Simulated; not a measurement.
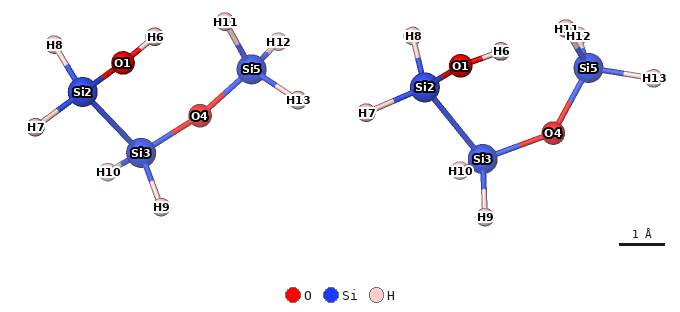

Two geometries of Si3H8O2, drawn at one scale. One is the start of a relaxation, the other its converged end. A ball-and-stick model, seen from a free direction.

These are results of RKS PBE0-D4/def2-TZVP, not measurements. Settings: force threshold 0.005 eV/Å; at most 150 steps.

Which of the two is the end point?

Answer. The left one is the relaxed one. The start comes from PBE-D4/def2-SVP. The atom that moves furthest after the best rigid fit is H12 (0.92 Å). Largest moves by element: H 0.92 Å, O 0.74 Å, Si 0.19 Å. Some distances before and after: Si3–O4 1.694 → 1.650 Å, O4–Si5 1.669 → 1.630 Å, O1–Si2 1.690 → 1.655 Å, Si5–H12 1.505 → 1.481 Å. Among the angles between lasting bonds that change: Si3–O4–Si5 138.6° → 143.9°, Si2–O1–H6 113.1° → 116.9°, O4–Si5–H12 111.7° → 109.0°. Among other motions, groups turn about O4–Si5 by about 90°, Si3–O4 by about 70°. The energy falls by 11.0 kJ/mol in 45 accepted moves (50 points after the start). Largest force component: 0.81 eV/Å at the start, 0.0036 eV/Å at the end. The line search rejected the trial steps at points 6, 29, 35, 38, 39 of the run, counted from 0.

Cost: a run of the PBE0-D4/def2-TZVP relaxation behind this (13 atoms in its input) took 3.7 min of wall time on 4 threads of Arm Neoverse V1. The host was shared, and the program was a development build.
